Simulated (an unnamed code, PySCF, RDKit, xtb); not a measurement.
# Which structure has the formula [C3H7]−?, part 2 of 2

Only the formula [C3H7]− is given (charge -1). Aim: find the structure of lowest free energy at 1000 K, then its properties.

xtb, the unnamed code and PySCF; isolated molecules. Earlier steps stand in the parts before.

**12. Putting it together**

Energies in kcal/mol from c212a; G adds the thermal terms to the CCSD(T)/def2-SVPD + MP2/def2-TZVPPD - MP2/def2-SVPD energy. The columns left of the relaxed level are at the tight-binding geometries.

```csv
label,SMILES,spin,r2SCAN-D4/def2-SVPD,PBE0-D3(BJ)/def2-SVPD,HF/def2-SVPD,MP2/def2-SVPD,CCSD(T)/def2-SVPD + MP2/def2-TZVPPD - MP2/def2-SVPD,G,share at equilibrium,T1
c212a,[CH2-]CC,singlet,0.0,0.0,0.0,0.0,0.0,0.0,82.7 %,0.014
c635a,C[CH-]C,singlet,0.3,0.7,1.9,1.6,1.6,3.1,17.3 %,0.014
c635at,C[CH-]C,triplet,46.5,32.6,20.2,40.5,29.4,26.7,< 0.1 %,0.016
```

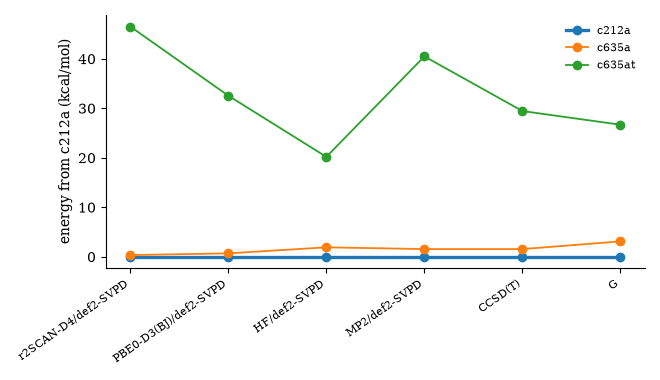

The finalists at each level, measured from c212a.

Lowest found: c212a, `[CH2-]CC`, a singlet of point group C1. Bond lengths: C1–C2 1.514 Å, C2–C3 1.532 Å, C1–H4 1.111 Å, C1–H5 1.113 Å, C2–H6 1.132 Å, C2–H7 1.108 Å, C3–H8 1.102 Å, C3–H9 1.110 Å, C3–H10 1.103 Å. Some angles: C1–C2–C3 113.1°, C1–C2–H6 117.1°, C1–C2–H7 109.2°, C3–C2–H6 105.3°, C3–C2–H7 107.4°, C2–C1–H4 110.4°, C2–C1–H5 110.0°, C2–C3–H8 109.7°, C2–C3–H9 112.9°, C2–C3–H10 109.9°.

```xyz
10

C     0.4958   -2.1458   -0.6513
C     0.9458   -1.5381    0.6597
C     0.5305   -2.3670    1.8791
H     1.0381   -1.6790   -1.5012
H    -0.5820   -1.9276   -0.8227
H     0.6027   -0.4828    0.8842
H     2.0519   -1.4671    0.6685
H     0.9384   -3.3872    1.7907
H     0.8566   -1.9167    2.8397
H    -0.5678   -2.4672    1.9094
```

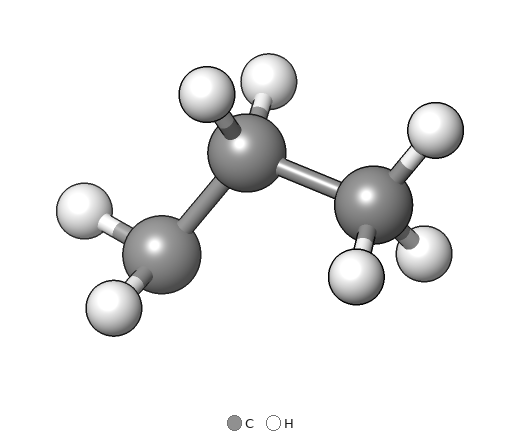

The lowest structure found, seen from a chosen angle (carbon grey, hydrogen white).

**13. Density, orbitals and dipole (PBE0/def2-TZVPD)**

Input file input.yaml:

```yaml
crystal:
  periodic: [false, false, false]
  atoms:
    - symbol: C
      position_ang: [0.495758, -2.145818, -0.651349]
    - symbol: C
      position_ang: [0.945846, -1.538091, 0.659682]
    - symbol: C
      position_ang: [0.530544, -2.366962, 1.879130]
    - symbol: H
      position_ang: [1.038126, -1.678958, -1.501176]
    - symbol: H
      position_ang: [-0.582037, -1.927603, -0.822743]
    - symbol: H
      position_ang: [0.602726, -0.482825, 0.884238]
    - symbol: H
      position_ang: [2.051946, -1.467080, 0.668501]
    - symbol: H
      position_ang: [0.938414, -3.387216, 1.790738]
    - symbol: H
      position_ang: [0.856621, -1.916748, 2.839678]
    - symbol: H
      position_ang: [-0.567782, -2.467176, 1.909432]
basis:
  gaussian:
    orbitals: def2-TZVPD
total_charge: -1
magnetization:
  spin_polarized: false
hamiltonian:
  xc: {name: PBE0}
output: {forces: true, orbitals: {seedname: orbitals}}
```

Launch:

```
$ dft run input.yaml --threads 2 --pin off --max-ram 4350MiB --events-out events.jsonl --progress --plain --runs-dir runs
```

Output, shortened:

```text
Warning: RAYON_NUM_THREADS=2 ignored (pool sized by the plan → 2); use --threads N
Functional definition: PBE0
  name "PBE0"
[...]
879 factors; their error is unknown
[...]
mean field -3220.40673020 eV, -118.3477644647 hartree, gradient 2.7e-5 eV, S^2 0.000000; 0 other end points of the search recorded, 0 dependent functions left out
[...]
reference -3220.40676768 eV, -118.3477658422 hartree; 13, 13 occupied and 161, 161 virtual orbitals, 879 factors
Total energy: -3220.40676768 eV, -118.3477658422 hartree
Atom 0 at     0.495758    -2.145818    -0.651349 Å, force    -0.105321     0.288453    -0.106514 eV/Å
Atom 1 at     0.945846    -1.538091     0.659682 Å, force     0.173866     0.140070     0.045727 eV/Å
Atom 2 at     0.530544    -2.366962     1.879130 Å, force    -0.082060    -0.121029     0.078597 eV/Å
Atom 3 at     1.038126    -1.678958    -1.501176 Å, force    -0.089036    -0.138608     0.166507 eV/Å
Atom 4 at    -0.582037    -1.927603    -0.822743 Å, force     0.204164    -0.081385     0.038150 eV/Å
Atom 5 at     0.602726    -0.482825     0.884238 Å, force     0.036414    -0.198316    -0.055582 eV/Å
Atom 6 at     2.051946    -1.467080     0.668501 Å, force    -0.212498    -0.021602    -0.010036 eV/Å
Atom 7 at     0.938414    -3.387216     1.790738 Å, force    -0.076618     0.196276     0.025926 eV/Å
Atom 8 at     0.856621    -1.916748     2.839678 Å, force    -0.056323    -0.079098    -0.191650 eV/Å
Atom 9 at    -0.567782    -2.467176     1.909432 Å, force     0.207411     0.015238     0.008874 eV/Å
Dipole moment:     0.078826     0.394942     0.811711 e Å
```

It took 5.7 s on 2 threads of Intel Xeon at 2.50GHz (Skylake/Cascade Lake), shared host.

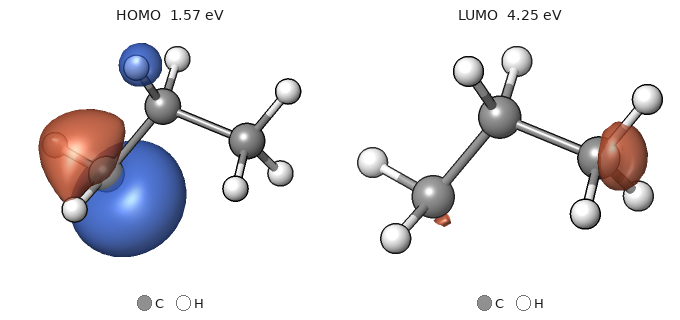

Frontier orbitals of this run, surfaces at ±0.2 Å^-3/2.

**14. Frequencies after a tight-binding relaxation (GFN2-xTB)**

Input file start.xyz:

```xyz
10
c212a
C      0.495758    -2.145818    -0.651349
C      0.945846    -1.538091     0.659682
C      0.530544    -2.366962     1.879130
H      1.038126    -1.678958    -1.501176
H     -0.582037    -1.927603    -0.822743
H      0.602726    -0.482825     0.884238
H      2.051946    -1.467080     0.668501
H      0.938414    -3.387216     1.790738
H      0.856621    -1.916748     2.839678
H     -0.567782    -2.467176     1.909432
```

Launch:

```
$ xtb start.xyz --gfn 2 --ohess tight --chrg -1
```

Output, shortened:

```text
* xtb version 6.7.1
[...]
          :  # basis functions                  19          :
[...]
          :  # electrons                        20          :
[...]
          :  Hamiltonian                  GFN2-xTB          :
[...]
          :  net charge                         -1          :
          :  unpaired electrons                  0          :
[...]
   *** convergence criteria satisfied after 9 iterations ***
[...]
   *** GEOMETRY OPTIMIZATION CONVERGED AFTER 10 ITERATIONS ***
[...]
   *** convergence criteria satisfied after 3 iterations ***
[...]
         ::                     SUMMARY                     ::
         :::::::::::::::::::::::::::::::::::::::::::::::::::::
         :: total energy             -10.056556650209 Eh    ::
         :: gradient norm              0.000122663515 Eh/a0 ::
         :: HOMO-LUMO gap              8.923836060334 eV    ::
         ::.................................................::
         :: SCC energy               -10.183638965530 Eh    ::
         :: -> isotropic ES            0.142832084722 Eh    ::
         :: -> anisotropic ES          0.010827699220 Eh    ::
         :: -> anisotropic XC          0.004640925748 Eh    ::
         :: -> dispersion             -0.005483021663 Eh    ::
         :: repulsion energy           0.127082315321 Eh    ::
         :: add. restraining           0.000000000000 Eh    ::
         :: total charge              -1.000000000000 e     ::
         :::::::::::::::::::::::::::::::::::::::::::::::::::::
[...]
        10        2.0000           -0.0196821              -0.5356 (HOMO)
        11                          0.3082628               8.3883 (LUMO)
[...]
molecular dipole:
                 x           y           z       tot (Debye)
 q only:       -1.009       3.438       0.431
   full:       -1.158       4.085       0.745      10.958
molecular quadrupole (traceless):
[...]
          | TOTAL ENERGY              -10.056556650209 Eh   |
          | TOTAL ENTHALPY             -9.967200011325 Eh   |
          | TOTAL FREE ENERGY          -9.998208105649 Eh   |
          | GRADIENT NORM               0.000122662159 Eh/α |
[...]
```

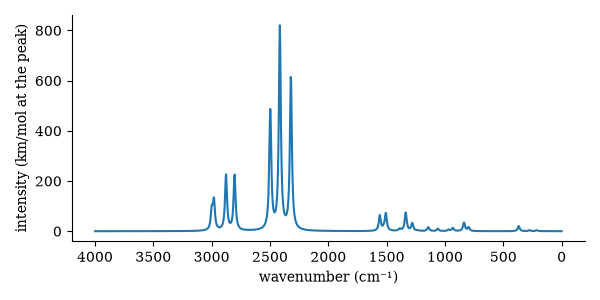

Harmonic infrared spectrum, unscaled, lines broadened by 10 cm⁻¹.

**15. Electronic excitations (TD-PBE0/def2-SVPD)**

An in-house driver calls PySCF's response routines at TD-PBE0/def2-SVPD; it has no typed input.

Output:

```text
coarse grid: 7600 points
cycle   1  E = -118.0742237733  dE =  2.740e-02  |g| = 6.152e-01  |ddm| = 3.395e+00
cycle   2  E = -117.2193240789  dE =  8.549e-01  |g| = 1.417e+00  |ddm| = 1.063e+02
cycle   3  E = -118.1847344149  dE = -9.654e-01  |g| = 2.375e-01  |ddm| = 1.056e+02
cycle   4  E = -118.2019038709  dE = -1.717e-02  |g| = 9.419e-02  |ddm| = 1.183e+00
cycle   5  E = -118.2046580098  dE = -2.754e-03  |g| = 2.619e-02  |ddm| = 5.185e-01
cycle   6  E = -118.2048363381  dE = -1.783e-04  |g| = 4.891e-03  |ddm| = 1.509e-01
cycle   7  E = -118.2048409936  dE = -4.655e-06  |g| = 2.267e-03  |ddm| = 1.847e-02
final grid: 71232 points
cycle   8  E = -118.2237252747  dE = -1.276e-05  |g| = 6.747e-03  |ddm| = 8.618e-02
cycle   9  E = -118.2237095144  dE =  1.576e-05  |g| = 1.001e-02  |ddm| = 1.245e-01
cycle  10  E = -118.2237382802  dE = -2.877e-05  |g| = 8.389e-04  |ddm| = 7.372e-02
cycle  11  E = -118.2237384648  dE = -1.846e-07  |g| = 1.300e-04  |ddm| = 5.348e-03
cycle  12  E = -118.2237384695  dE = -4.708e-09  |g| = 3.771e-05  |ddm| = 6.325e-04
cycle  13  E = -118.2237384699  dE = -4.376e-10  |g| = 1.211e-05  |ddm| = 5.042e-04
converged SCF energy = -118.2237384699

Static polarisability (au): isotropic 72.249, principal 53.454 71.461 91.830

Singlet excitations
state   eV       nm        f      main configurations
  1   2.3596    525.4   0.06280   H->L 0.93
  2   2.8537    434.5   0.01612   H->L+1 0.90
  3   3.2800    378.0   0.09291   H->L+2 0.94
  4   3.9021    317.7   0.05934   H->L+3 0.98
  5   4.3859    282.7   0.01737   H->L+4 0.97
  6   4.9640    249.8   0.03369   H->L+5 0.98
  7   5.1599    240.3   0.03005   H->L+6 0.96
  8   5.4673    226.8   0.01075   H->L+7 0.95

Triplet excitations (Tamm-Dancoff, eV): 1.9863 2.7277 3.0397
```

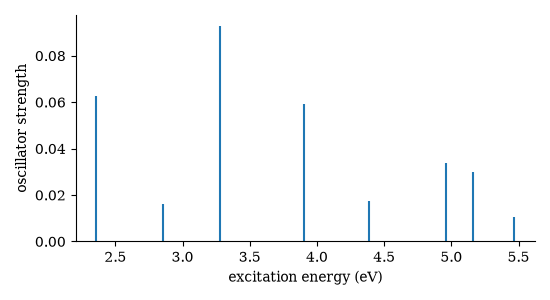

Vertical excitations as sticks.

The roots found:

```csv
excited state,energy (eV),strength
1,2.360,0.0628
2,2.854,0.0161
3,3.280,0.0929
4,3.902,0.0593
5,4.386,0.0174
6,4.964,0.0337
7,5.160,0.0301
8,5.467,0.0107
```

**16. NMR shieldings (GIAO PBE0/pcSseg-1)**

An in-house driver calls PySCF's response routines at GIAO PBE0/pcSseg-1; it has no typed input.

Output:

```text
coarse grid: 7600 points
cycle   1  E = -118.1297838201  dE =  5.903e-02  |g| = 6.343e-01  |ddm| = 2.532e+00
cycle   2  E = -117.7324318084  dE =  3.974e-01  |g| = 1.198e+00  |ddm| = 7.291e+00
cycle   3  E = -118.2481399387  dE = -5.157e-01  |g| = 1.785e-01  |ddm| = 6.830e+00
cycle   4  E = -118.2567052875  dE = -8.565e-03  |g| = 7.071e-02  |ddm| = 3.728e-01
cycle   5  E = -118.2579769443  dE = -1.272e-03  |g| = 1.375e-02  |ddm| = 8.427e-02
cycle   6  E = -118.2580229401  dE = -4.600e-05  |g| = 3.226e-03  |ddm| = 1.949e-02
cycle   7  E = -118.2580252952  dE = -2.355e-06  |g| = 1.284e-03  |ddm| = 6.225e-03
final grid: 71232 points
cycle   8  E = -118.2773566845  dE = -1.252e-05  |g| = 6.345e-03  |ddm| = 1.696e-02
cycle   9  E = -118.2773480037  dE =  8.681e-06  |g| = 8.541e-03  |ddm| = 2.182e-02
cycle  10  E = -118.2773678137  dE = -1.981e-05  |g| = 4.645e-04  |ddm| = 1.250e-02
cycle  11  E = -118.2773678645  dE = -5.075e-08  |g| = 1.395e-04  |ddm| = 8.177e-04
cycle  12  E = -118.2773678696  dE = -5.118e-09  |g| = 2.830e-05  |ddm| = 2.054e-04
cycle  13  E = -118.2773678698  dE = -2.183e-10  |g| = 1.043e-05  |ddm| = 8.042e-05
converged SCF energy = -118.2773678698

GIAO shielding tensors (ppm)
atom      isotropic    diamagn.    paramagn.     s11        s22        s33       span
  0 C      163.131     253.953     -90.822    134.356    146.376    208.661     74.305
  1 C      147.295     242.811     -95.516    127.871    148.444    165.570     37.699
  2 C      157.369     246.385     -89.016    137.210    150.882    184.016     46.806
  3 H       31.414      33.845      -2.431     27.787     30.364     36.091      8.305
  4 H       32.727      34.060      -1.333     28.366     31.788     38.028      9.662
  5 H       27.382      31.585      -4.203     20.266     27.006     34.875     14.608
  6 H       30.168      31.110      -0.942     25.401     29.957     35.146      9.745
  7 H       30.569      29.098       1.471     27.425     29.334     34.946      7.522
  8 H       30.275      30.066       0.209     26.107     27.953     36.765     10.657
  9 H       31.176      30.817       0.359     28.152     29.872     35.505      7.352
```

Isotropic shieldings, averaged over atoms that the bond graph makes equivalent (absolute, not shifts):

```csv
atoms,shielding (ppm)
C1,163.1
C2,147.3
C3,157.4
"H4, H5",32.07
"H6, H7",28.78
"H8, H9, H10",30.67
```

**17. One electron fewer at the same geometry (PBE0/def2-TZVPD)**

Input file input.yaml:

```yaml
crystal:
  periodic: [false, false, false]
  atoms:
    - {symbol: C, position_ang: [0.495758, -2.145818, -0.651349]}
    - {symbol: C, position_ang: [0.945846, -1.538091, 0.659682]}
    - {symbol: C, position_ang: [0.530544, -2.366962, 1.879130]}
    - {symbol: H, position_ang: [1.038126, -1.678958, -1.501176]}
    - {symbol: H, position_ang: [-0.582037, -1.927603, -0.822743]}
    - {symbol: H, position_ang: [0.602726, -0.482825, 0.884238]}
    - {symbol: H, position_ang: [2.051946, -1.467080, 0.668501]}
    - {symbol: H, position_ang: [0.938414, -3.387216, 1.790738]}
    - {symbol: H, position_ang: [0.856621, -1.916748, 2.839678]}
    - {symbol: H, position_ang: [-0.567782, -2.467176, 1.909432]}
basis:
  gaussian: {orbitals: def2-TZVPD}
magnetization: {spin_polarized: true, initial_magnetization: 1}
hamiltonian: {xc: pbe0}
```

Launch:

```
$ dft run input.yaml --threads 2 --pin off --max-ram 4350MiB --events-out events.jsonl --progress --plain --runs-dir runs
```

Output:

```text
Warning: RAYON_NUM_THREADS=2 ignored (pool sized by the plan → 2); use --threads N
[... 2 set-up lines as earlier in the session ...]
  parameter a = 0.25
  parameter kappa = 0.804
  parameter beta = 0.06672455060314922
  exchange = (1 - a)*pbe_x(kappa = kappa, mu = beta*pi^2/3) + a*exact_x
  correlation = pbe_c(beta = beta)
879 factors; their error is unknown
mean field evaluation 1: about -3213.0758 eV, gradient 3.9e1 eV
mean field evaluation 2: about -3210.0785 eV, gradient 4.4e1 eV
mean field evaluation 4: about -3220.2801 eV, gradient 1.3e0 eV
mean field evaluation 8: about -3220.2581 eV, gradient 5.2e-2 eV
mean field evaluation 16: about -3220.2581 eV, gradient 4.6e-5 eV
mean field -3220.25808438 eV, -118.3423018315 hartree, gradient 4.6e-5 eV, S^2 0.753983; 0 other end points of the search recorded, 0 dependent functions left out
reference -3220.25811945 eV, -118.3423031206 hartree; 13, 12 occupied and 161, 162 virtual orbitals, 879 factors
Total energy: -3220.25811945 eV, -118.3423031206 hartree
```

It took 6.3 s on 2 threads of Intel Xeon at 2.50GHz (Skylake/Cascade Lake), shared host.

Difference from the parent: 0.15 eV.

**18. The triplet at the same geometry (PBE0/def2-TZVPD)**

Input file input.yaml:

```yaml
crystal:
  periodic: [false, false, false]
  atoms:
    - symbol: C
      position_ang: [0.495758, -2.145818, -0.651349]
    - symbol: C
      position_ang: [0.945846, -1.538091, 0.659682]
    - symbol: C
      position_ang: [0.530544, -2.366962, 1.879130]
    - symbol: H
      position_ang: [1.038126, -1.678958, -1.501176]
    - symbol: H
      position_ang: [-0.582037, -1.927603, -0.822743]
    - symbol: H
      position_ang: [0.602726, -0.482825, 0.884238]
    - symbol: H
      position_ang: [2.051946, -1.467080, 0.668501]
    - symbol: H
      position_ang: [0.938414, -3.387216, 1.790738]
    - symbol: H
      position_ang: [0.856621, -1.916748, 2.839678]
    - symbol: H
      position_ang: [-0.567782, -2.467176, 1.909432]
basis:
  gaussian:
    orbitals: def2-TZVPD
hamiltonian:
  xc: pbe0
total_charge: -1
magnetization:
  spin_polarized: true
  initial_magnetization: 2
```

Launch:

```
$ dft run input.yaml --threads 2 --pin off --max-ram 4350MiB --events-out events.jsonl --progress --plain --runs-dir runs
```

Output, shortened:

```text
Warning: RAYON_NUM_THREADS=2 ignored (pool sized by the plan → 2); use --threads N
[... 2 set-up lines as earlier in the session ...]
[...]
879 factors; their error is unknown
[...]
a density is far from that of the atoms, so the factors are made again for it
1253 factors; integrals over basis functions are off by at most 9.6e-4 eV
[...]
mean field -3218.78204120 eV, -118.2880582452 hartree, gradient 6.6e-6 eV, S^2 2.003868; 0 other end points of the search recorded, 0 dependent functions left out
reference -3218.78207420 eV, -118.2880594582 hartree; 14, 12 occupied and 160, 162 virtual orbitals, 1253 factors
Total energy: -3218.78207420 eV, -118.2880594582 hartree
```

Wall time 28 s (2 threads of Intel Xeon at 2.50GHz (Skylake/Cascade Lake), shared host); peak memory 0.48 GiB.

It lies 1.62 eV above the singlet.

**19. Stability of the closed-shell solution (PBE0/def2-SVP)**

Input file input.py:

```python
from pyscf import gto, dft

system = gto.M(
    atom='''
C      0.495758    -2.145818    -0.651349
C      0.945846    -1.538091     0.659682
C      0.530544    -2.366962     1.879130
H      1.038126    -1.678958    -1.501176
H     -0.582037    -1.927603    -0.822743
H      0.602726    -0.482825     0.884238
H      2.051946    -1.467080     0.668501
H      0.938414    -3.387216     1.790738
H      0.856621    -1.916748     2.839678
H     -0.567782    -2.467176     1.909432
''',
    basis='def2-svp',
    verbose=3,
    charge=-1,
    max_memory=3100,
)

mf = dft.RKS(system)
mf.xc = 'pbe0'
mf = mf.density_fit(auxbasis='def2-universal-jkfit')
mf.max_cycle = 100
mf.grids.level = 3
mf.kernel()
if not mf.converged:
    mf = mf.newton().run(mf.mo_coeff, mf.mo_occ)

e_tot = mf.e_tot
print('Final energy', e_tot)
mo_i, mo_e, stable_i, stable_e = mf.stability(internal=True, external=True, return_status=True)
print('stable: internal', stable_i, 'external', stable_e)
```

Launch:

```
$ OMP_NUM_THREADS=2 python input.py
```

Output:

```text
converged SCF energy = -118.200715491706
Final energy -118.20071549170578
<class 'pyscf.df.df_jk.DFRKS'> wavefunction is stable in the internal stability analysis
<class 'pyscf.df.df_jk.DFRKS'> wavefunction is stable in the real -> complex stability analysis
<class 'pyscf.df.df_jk.DFRKS'> wavefunction is stable in the RHF/RKS -> UHF/UKS stability analysis
stable: internal True external True
```

**20. Summary of results**

This closing draws on all 2 parts.

| quantity | value |
| --- | --- |
| lowest structure found | [CH2-]CC, singlet, C1 |
| next finalist | C[CH-]C, singlet, 3.1 kcal/mol higher in G |
| share at equilibrium, among the finalists | 82.7 % |
| funnel | 2 starts, 2 minima at GFN2-xTB, 4 screening runs, 3 relaxed, 3 ranked |
| harmonic wavenumbers, lowest and highest (PBE0-D3(BJ)/def2-SVPD) | 199 and 3094 cm⁻¹ |
| rotational constants, same geometry | 1.093, 0.2907, 0.259 cm⁻¹ |
| HOMO energy (PBE0/def2-TZVPD) | 1.57 eV |
| LUMO energy (PBE0/def2-TZVPD) | 4.25 eV |
| HOMO–LUMO gap (to an unbound level, set by the basis) (PBE0/def2-TZVPD) | 2.68 eV |
| lowest excitation (TD-PBE0/def2-SVPD) | 2.36 eV (f = 0.063) |
| strongest of the states computed, same level | 3.28 eV (f = 0.093) |
| lowest triplet excitation, same level, Tamm-Dancoff | 1.99 eV |
| vertical detachment energy | 0.15 eV |
| vertical triplet less singlet | +1.62 eV |

In words: The search ends on `[CH2-]CC`. Among the finalists first place is clear (3.1 kcal/mol); structures outside the list aren't covered. r2SCAN-D4/def2-SVPD, PBE0-D3(BJ)/def2-SVPD, HF/def2-SVPD and MP2/def2-SVPD already put its bonding pattern lowest among the structures in one piece. In an anion, excitations above the detachment energy lie in the continuum and hang on the basis, so they needn't be bound states. The search is not exhaustive (a finite list of starts, one conformer a finalist), so a lower isomer can't be ruled out. Patterns outside the rules of the enumeration were met only by chance.
